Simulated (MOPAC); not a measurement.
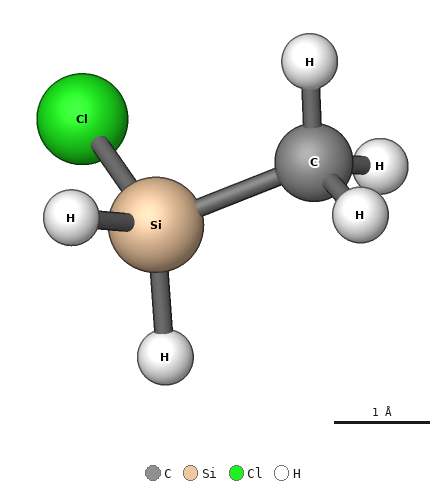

*The structure (ball-and-stick view, seen at a tilt).*

**Frequency calculation, with input and output: CH₅ClSi (part 1 of 2)**

CH₅ClSi, SMILES C[SiH2]Cl, computed with PM7, closed shell, dispersion built in (MOPAC 23.2.5).

The geometry was optimised with PM7.

The input (run.mop):
```
PM7 FORCE THERMO(298,398,100) AUX(PRECISION=9) THREADS=1
CH5ClSi
C[SiH2]Cl
C     -0.597253 +1     0.757238 +1    -0.174519 +1
Si     0.444019 +1    -0.742261 +1     0.051895 +1
Cl     1.862404 +1    -0.353047 +1     1.462711 +1
H     -1.395442 +1     0.627550 +1    -0.931102 +1
H      0.003619 +1     1.632261 +1    -0.498676 +1
H     -1.102829 +1     1.055258 +1     0.767456 +1
H      1.097208 +1    -1.099276 +1    -1.201507 +1
H     -0.374786 +1    -1.866042 +1     0.489776 +1
```

Hardware: 1 thread of AMD EPYC (Zen 3), 192 GiB of memory available, shared host.

Launch command:
```bash
mopac run.mop
```

Output:
```
MOPAC v23.2.5
PM7 CALCULATION RESULTS

 *  PM7        - The PM7 Hamiltonian to be used
 *  FORCE      - FORCE CALCULATION SPECIFIED
 *  THREADS=1  - MULTI-THREADING NOT USED
 *  AUX        - OUTPUT AUXILIARY INFORMATION
 *  THERMO     - THERMODYNAMIC QUANTITIES TO BE CALCULATED
PM7 FORCE THERMO(298,398,100) AUX(PRECISION=9) THREADS=1
 CH5ClSi
 C[SiH2]Cl
   ATOM   CHEMICAL          X               Y               Z
  NUMBER   SYMBOL      (ANGSTROMS)     (ANGSTROMS)     (ANGSTROMS)

     1       C         -0.59725300  *   0.75723800  *  -0.17451900  *
     2      Si          0.44401900  *  -0.74226100  *   0.05189500  *
     3      Cl          1.86240400  *  -0.35304700  *   1.46271100  *
     4       H         -1.39544200  *   0.62755000  *  -0.93110200  *
     5       H          0.00361900  *   1.63226100  *  -0.49867600  *
     6       H         -1.10282900  *   1.05525800  *   0.76745600  *
     7       H          1.09720800  *  -1.09927600  *  -1.20150700  *
     8       H         -0.37478600  *  -1.86604200  *   0.48977600  *

          CARTESIAN COORDINATES

    NO.       ATOM           X           Y           Z

     1         C         -0.5973      0.7572     -0.1745
     2        Si          0.4440     -0.7423      0.0519
     3        Cl          1.8624     -0.3530      1.4627
     4         H         -1.3954      0.6276     -0.9311
     5         H          0.0036      1.6323     -0.4987
     6         H         -1.1028      1.0553      0.7675
     7         H          1.0972     -1.0993     -1.2015
     8         H         -0.3748     -1.8660      0.4898

           Empirical Formula: C H5 Si Cl  =     8 atoms

      MOLECULAR POINT GROUP   :   Cs

      RHF CALCULATION, NO. OF DOUBLY OCCUPIED LEVELS = 10

          HEAT OF FORMATION =     -47.968606 KCALS/MOLE

          CARTESIAN COORDINATE DERIVATIVES

   NUMBER  ATOM         X            Y            Z

     1       C      0.002330     0.000091     0.000967
     2      Si      0.007479    -0.014403     0.008159
     3      Cl      0.000760     0.016668    -0.003970
     4       H      0.001908     0.018816    -0.000053
     5       H     -0.003706    -0.001328    -0.008632
     6       H     -0.004213    -0.013659     0.008785
     7       H      0.000598    -0.006066     0.001220
     8       H     -0.005157    -0.000118    -0.006476

 DIPOLE           X         Y         Z       TOTAL
 POINT-CHG.    -1.001    -2.804    -0.000     2.977
 HYBRID        -0.572     0.727     0.000     0.926
 SUM           -1.573    -2.076    -0.000     2.605

          GRADIENT NORM =   0.03830

          MOLECULAR WEIGHT =   80.59

          ROTATIONAL CONSTANTS IN CM(-1)

          A =    0.53711085   B =    0.13182717   C =    0.11207204

           PRINCIPAL MOMENTS OF INERTIA IN UNITS OF 10**(-40)*GRAM-CM**2

          A =       52.1173   B =      212.3443   C =      249.7746

          ORIENTATION OF MOLECULE IN FORCE CALCULATION

    NO.       ATOM         X         Y         Z

     1          C      -1.7832   -0.8316    0.0000
     2         Si       0.0563   -0.8316    0.0000
     3         Cl       0.7156    1.0969    0.0000
     4          H      -2.2225   -1.8482   -0.0023
     5          H      -2.1963   -0.3091   -0.8877
     6          H      -2.1964   -0.3130    0.8900
     7          H       0.5628   -1.5134   -1.1848
     8          H       0.5628   -1.5135    1.1848

    FIRST DERIVATIVES WILL BE USED IN THE CALCULATION OF SECOND DERIVATIVES

          ESTIMATED TIME TO COMPLETE CALCULATION =        0.38 SECONDS

    FOR POINT-GROUP Cs   THERE ARE   2 UNIQUE SYMMETRY FUNCTIONS.

 STEP:   1 TIME =     0.01 SECS, INTEGRAL =      0.01 TIME LEFT: 172799.98
 STEP:   2 TIME =     0.00 SECS, INTEGRAL =      0.01 TIME LEFT: 172799.98
 STEP:   3 TIME =     0.01 SECS, INTEGRAL =      0.02 TIME LEFT: 172799.97
 STEP:   4 TIME =     0.01 SECS, INTEGRAL =      0.03 TIME LEFT: 172799.96
 STEP:   5 TIME =     0.00 SECS, INTEGRAL =      0.03 TIME LEFT: 172799.96
 STEP:   6 TIME =     0.00 SECS, INTEGRAL =      0.04 TIME LEFT: 172799.96
 STEP:   7 TIME =     0.01 SECS, INTEGRAL =      0.04 TIME LEFT: 172799.95
 STEP:   8 TIME =     0.01 SECS, INTEGRAL =      0.05 TIME LEFT: 172799.94
 STEP:   9 TIME =     0.00 SECS, INTEGRAL =      0.05 TIME LEFT: 172799.94
 STEP:  10 TIME =     0.00 SECS, INTEGRAL =      0.06 TIME LEFT: 172799.93
 STEP:  11 TIME =     0.00 SECS, INTEGRAL =      0.06 TIME LEFT: 172799.93
 STEP:  12 TIME =     0.01 SECS, INTEGRAL =      0.07 TIME LEFT: 172799.92
 STEP:  13 TIME =     0.01 SECS, INTEGRAL =      0.08 TIME LEFT: 172799.91
 STEP:  14 TIME =     0.00 SECS, INTEGRAL =      0.08 TIME LEFT: 172799.91
 STEP:  15 TIME =     0.01 SECS, INTEGRAL =      0.09 TIME LEFT: 172799.90
 STEP:  16                       INTEGRAL =      0.09 TIME LEFT: 172799.90
 STEP:  17                       INTEGRAL =      0.09 TIME LEFT: 172799.90
 STEP:  18                       INTEGRAL =      0.09 TIME LEFT: 172799.90
 STEP:  19 TIME =     0.00 SECS, INTEGRAL =      0.09 TIME LEFT: 172799.90
 STEP:  20 TIME =     0.01 SECS, INTEGRAL =      0.10 TIME LEFT: 172799.89
 STEP:  21 TIME =     0.00 SECS, INTEGRAL =      0.11 TIME LEFT: 172799.89
 STEP:  22                       INTEGRAL =      0.11 TIME LEFT: 172799.89
 STEP:  23                       INTEGRAL =      0.11 TIME LEFT: 172799.89
 STEP:  24                       INTEGRAL =      0.11 TIME LEFT: 172799.89

(To convert to Hartree/Bohr^2, multiply by (10^(-21) x N x a0^2)/(4.184 x 627.51) =  0.0642)

           FORCE MATRIX IN MILLIDYNES/ANGSTROM

                  C  1      Si  2      Cl  3       H  4       H  5       H  6
 ------------------------------------------------------------------------------
     C    1   9.627611
    Si    2   2.048617   7.942745
    Cl    3   0.288086   2.636133   3.134899
     H    4   3.404674   0.501224   0.025120   4.062226
     H    5   3.396168   0.509798   0.023243   0.458446   4.051458
     H    6   3.396447   0.509571   0.023355   0.458544   0.453231   4.051458
     H    7   0.235762   2.876791   0.223602   0.011445   0.013390   0.026722
     H    8   0.235884   2.877424   0.223190   0.011561   0.026697   0.013412

                  H  7       H  8
 ------------------------------
     H    7   3.080119
     H    8   0.165604   3.080119

          HEAT OF FORMATION =     -47.968606 KCALS/MOLE

          ZERO POINT ENERGY      32.351 KCAL/MOL

           NORMAL COORDINATE ANALYSIS (Total motion = 1 Angstrom)

   Root No.       1         2         3         4         5         6         7         8

                 1 A"      1 A'      2 A"      2 A'      3 A"      3 A'      4 A'      5 A'

                 147.5     202.1     529.1     550.3     667.2     733.5     756.8     832.6

           1   -0.0000    0.0509    0.0000    0.0671    0.0000    0.2079   -0.0044    0.0058
           2    0.0000    0.1189   -0.0000    0.0304   -0.0000   -0.0054   -0.0152    0.0138
           3    0.0049   -0.0000   -0.0126    0.0000    0.0014   -0.0000   -0.0000    0.0000
           4   -0.0000    0.0498    0.0000    0.0290    0.0000   -0.1075   -0.0168    0.0109
           5   -0.0000   -0.0493    0.0000    0.1819    0.0000   -0.0096   -0.0032   -0.0189
           6   -0.0175    0.0000    0.0380   -0.0000   -0.0069   -0.0000    0.0000   -0.0000
           7    0.0000   -0.0632   -0.0000   -0.0521   -0.0000    0.0030    0.0022   -0.0009
           8   -0.0000   -0.0131    0.0000   -0.1557    0.0000    0.0098   -0.0086   -0.0022
           9    0.0127    0.0000   -0.0108   -0.0000    0.0084    0.0000    0.0000   -0.0000
          10   -0.0000   -0.0749    0.0000    0.2579    0.0000    0.1629   -0.1548    0.0969
          11    0.0000    0.1760   -0.0000   -0.0590   -0.0000   -0.0071    0.0570   -0.0306
          12    0.3139   -0.0000   -0.0455    0.0000   -0.0481   -0.0000   -0.0000    0.0000
          13   -0.0203    0.1156    0.0897   -0.0240    0.0911    0.1885    0.0588   -0.0342
          14   -0.2597    0.1727   -0.0113   -0.0469    0.0021    0.0066    0.0417   -0.0190
          15   -0.1367   -0.0001   -0.0663    0.0002   -0.0471   -0.0113   -0.0036    0.0037
          16    0.0203    0.1156   -0.0897   -0.0240   -0.0911    0.1885    0.0588   -0.0342
          17    0.2597    0.1728    0.0113   -0.0470   -0.0021    0.0066    0.0417   -0.0190
          18   -0.1367    0.0001   -0.0663   -0.0002   -0.0471    0.0113    0.0036   -0.0037
          19   -0.0099    0.0363   -0.1736    0.0073   -0.2782   -0.0641    0.2413   -0.1851
          20    0.0108   -0.0533    0.2260    0.0991   -0.2360   -0.0099    0.2163    0.2539
          21   -0.0277   -0.0015   -0.1750    0.0307    0.0111    0.0146   -0.0162   -0.2316
          22    0.0099    0.0363    0.1736    0.0074    0.2782   -0.0641    0.2413   -0.1851
          23   -0.0108   -0.0533   -0.2260    0.0991    0.2360   -0.0099    0.2163    0.2539
          24   -0.0277    0.0015   -0.1750   -0.0308    0.0111   -0.0146    0.0162    0.2316

   Root No.       9        10        11        12        13        14        15        16

                 6 A'      4 A"      5 A"      7 A'      8 A'      6 A"      9 A'      7 A"

                 865.8     882.5    1267.2    1267.9    1309.8    2299.9    2308.1    2633.6

           1   -0.0012    0.0000    0.0000   -0.0029   -0.0648   -0.0000    0.0008    0.0000
           2    0.0524   -0.0000   -0.0000   -0.0490    0.0023    0.0000   -0.0000   -0.0000
           3    0.0000    0.0628   -0.0466    0.0000    0.0000   -0.0001   -0.0000   -0.0550
           4   -0.0096    0.0000    0.0000   -0.0001   -0.0029   -0.0000    0.0114    0.0000
           5   -0.0194    0.0000    0.0000    0.0014   -0.0007   -0.0000   -0.0154    0.0000
           6   -0.0000   -0.0195    0.0010   -0.0000   -0.0000   -0.0270    0.0000   -0.0010
           7    0.0005   -0.0000   -0.0000    0.0002    0.0003    0.0000    0.0000   -0.0000
           8    0.0022    0.0000    0.0000   -0.0002    0.0003   -0.0000   -0.0003    0.0000
           9   -0.0000    0.0001   -0.0000   -0.0000    0.0000   -0.0003   -0.0000   -0.0000
          10    0.2873    0.0000    0.0000    0.1361    0.2654   -0.0000   -0.0009    0.0000
          11   -0.0911   -0.0000   -0.0000   -0.0831   -0.1285    0.0000   -0.0015   -0.0000
          12    0.0000   -0.0623    0.4314   -0.0000   -0.0000    0.0007    0.0000   -0.0276
          13   -0.1523    0.2974    0.1175   -0.0488    0.2794   -0.0006   -0.0001    0.1815
          14   -0.0570    0.0076    0.2190    0.3179    0.0506    0.0028   -0.0014   -0.2218
          15    0.0158   -0.0926    0.0509    0.2223   -0.1180   -0.0041    0.0028    0.3525
          16   -0.1523   -0.2974   -0.1176   -0.0488    0.2794    0.0006   -0.0001   -0.1815
          17   -0.0570   -0.0077   -0.2190    0.3180    0.0505   -0.0028   -0.0014    0.2218
          18   -0.0158   -0.0926    0.0508   -0.2223    0.1180   -0.0041   -0.0028    0.3525
          19    0.1409    0.1130   -0.0062   -0.0034    0.0092   -0.1704   -0.1640   -0.0022
          20    0.0221    0.0177   -0.0017   -0.0017    0.0044    0.2304    0.2222    0.0017
          21    0.0388    0.0199   -0.0022   -0.0001    0.0040    0.3862    0.3998    0.0026
          22    0.1409   -0.1129    0.0062   -0.0034    0.0092    0.1704   -0.1640    0.0022
          23    0.0220   -0.0177    0.0017   -0.0018    0.0043   -0.2304    0.2222   -0.0017
          24   -0.0389    0.0199   -0.0022    0.0000   -0.0041    0.3862   -0.3998    0.0026

   Root No.      17        18

                10 A'     11 A'

                2635.7    2740.2

           1   -0.0005   -0.0243
           2   -0.0492   -0.0005
           3    0.0000   -0.0000
           4    0.0002   -0.0024
           5   -0.0007   -0.0002
           6   -0.0000    0.0000
           7    0.0000    0.0001
           8   -0.0000    0.0001
           9   -0.0000   -0.0000
          10    0.1955    0.1257
          11    0.4183    0.3080
          12    0.0000    0.0000
          13   -0.0968    0.1132
          14    0.0936   -0.1511
          15   -0.2013    0.2574
          16   -0.0968    0.1132
          17    0.0935   -0.1510
          18    0.2013   -0.2575
          19   -0.0012    0.0010
          20    0.0005    0.0002
          21    0.0015   -0.0000
          22   -0.0011    0.0010
          23    0.0005    0.0002
          24   -0.0015    0.0002

           MASS-WEIGHTED COORDINATE ANALYSIS (NORMAL COORDINATES)

   Root No.       1         2         3         4         5         6         7         8

                 1 A"      1 A'      2 A"      2 A'      3 A"      3 A'      4 A'      5 A'

                 147.5     202.1     529.1     550.3     667.2     733.5     756.8     832.6

           1   -0.0000    0.2242    0.0000    0.1616    0.0000    0.7361   -0.0297    0.0349
           2    0.0000    0.5238   -0.0000    0.0731   -0.0000   -0.0190   -0.1028    0.0822
           3    0.0314   -0.0001   -0.0800    0.0000    0.0090   -0.0000   -0.0001    0.0000
           4   -0.0000    0.3357    0.0000    0.1067    0.0000   -0.5820   -0.1735    0.0991
           5   -0.0000   -0.3318    0.0000    0.6698    0.0000   -0.0521   -0.0326   -0.1723
           6   -0.1726    0.0000    0.3677   -0.0000   -0.0674   -0.0000    0.0001   -0.0000
           7    0.0000   -0.4786   -0.0000   -0.2154   -0.0000    0.0183    0.0250   -0.0088
           8   -0.0000   -0.0988    0.0000   -0.6441    0.0000    0.0599   -0.0998   -0.0226
           9    0.1400    0.0000   -0.1173   -0.0000    0.0921    0.0000    0.0000   -0.0000
          10   -0.0000   -0.0956    0.0000    0.1799    0.0000    0.1672   -0.3023    0.1676
          11    0.0000    0.2245   -0.0000   -0.0412   -0.0000   -0.0073    0.1113   -0.0530
          12    0.5848   -0.0000   -0.0835    0.0000   -0.0888   -0.0000   -0.0000    0.0000
          13   -0.0378    0.1476    0.1646   -0.0168    0.1680    0.1933    0.1148   -0.0592
          14   -0.4838    0.2204   -0.0207   -0.0327    0.0039    0.0067    0.0814   -0.0329
          15   -0.2547   -0.0002   -0.1216    0.0002   -0.0869   -0.0116   -0.0070    0.0064
          16    0.0378    0.1475   -0.1646   -0.0168   -0.1680    0.1933    0.1148   -0.0592
          17    0.4839    0.2204    0.0207   -0.0328   -0.0039    0.0067    0.0814   -0.0329
          18   -0.2547    0.0001   -0.1216   -0.0001   -0.0869    0.0116    0.0070   -0.0064
          19   -0.0185    0.0463   -0.3185    0.0051   -0.5134   -0.0658    0.4714   -0.3202
          20    0.0202   -0.0680    0.4147    0.0691   -0.4356   -0.0102    0.4225    0.4392
          21   -0.0516   -0.0019   -0.3211    0.0214    0.0205    0.0150   -0.0316   -0.4006
          22    0.0185    0.0463    0.3185    0.0051    0.5134   -0.0658    0.4713   -0.3201
          23   -0.0202   -0.0680   -0.4147    0.0691    0.4356   -0.0102    0.4225    0.4392
          24   -0.0516    0.0019   -0.3211   -0.0215    0.0205   -0.0150    0.0316    0.4006

   Root No.       9        10        11        12        13        14        15        16

                 6 A'      4 A"      5 A"      7 A'      8 A'      6 A"      9 A'      7 A"

                 865.8     882.5    1267.2    1267.9    1309.8    2299.9    2308.1    2633.6
```

The MOPAC run behind this (8 atoms in its input) took 0.18 s (wall time) on one thread of AMD EPYC 7R13 (Zen 3). The machine was shared with other jobs, which can slow a run.
